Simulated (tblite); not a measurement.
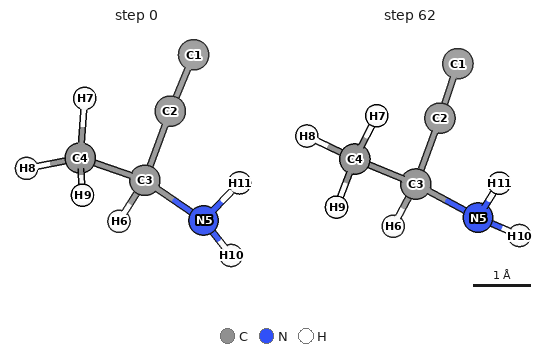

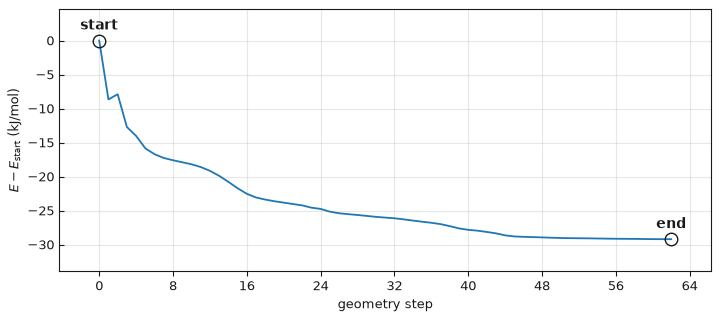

First and last geometry of a relaxation of C4H6N (multiplicity 2), with the history of the run. Style: ball-and-stick. Shown at a tilt.

Method: GFN2-xTB geometry optimisation, gas phase (tblite). 

Q: What do the curves and the structures tell?

A: It converged. After 62 geometry steps the energy has fallen by 29.2 kJ/mol. The largest move after the best rigid fit is that of H7, 0.64 Å. By element the largest moves are H 0.64 Å, C 0.37 Å, N 0.06 Å. Among the contacts that change: C4–H9 1.129 → 1.088 Å, N5–H10 1.048 → 1.012 Å, C3–H6 1.121 → 1.098 Å, C2–C3 1.466 → 1.489 Å. Bond angles that change, for instance: C4–C3–H6 104.3° → 110.4°, C2–C3–H6 112.0° → 106.8°, C3–N5–H10 108.5° → 113.0°. Among other motions, groups turn about C3–C4 by about 35°, C3–N5 by about 25°.

| step | E − E(0), kJ/mol |
| --- | --- |
| 0 | 0.00 |
| 1 | -8.66 |
| 2 | -7.90 |
| 3 | -12.71 |
| 4 | -14.03 |
| 5 | -15.85 |
| 6 | -16.72 |
| 7 | -17.27 |
| 8 | -17.60 |
| 9 | -17.90 |
| 10 | -18.19 |
| 13 | -19.89 |
| 15 | -21.72 |
| 18 | -23.39 |
| 21 | -24.04 |
| 24 | -24.76 |
| 26 | -25.40 |
| 29 | -25.79 |
| 32 | -26.13 |
| 35 | -26.64 |
| 37 | -26.99 |
| 40 | -27.83 |
| 43 | -28.35 |
| 46 | -28.86 |
| 48 | -28.95 |
| 51 | -29.06 |
| 54 | -29.11 |
| 57 | -29.16 |
| 59 | -29.18 |
| 62 | -29.21 |

The GFN2-xTB geometry optimisation behind this (11 atoms in its input) took 0.17 s of wall time on one thread of Arm Neoverse V2, with a peak memory of 0.18 GiB. The host was shared, so the time is rough.
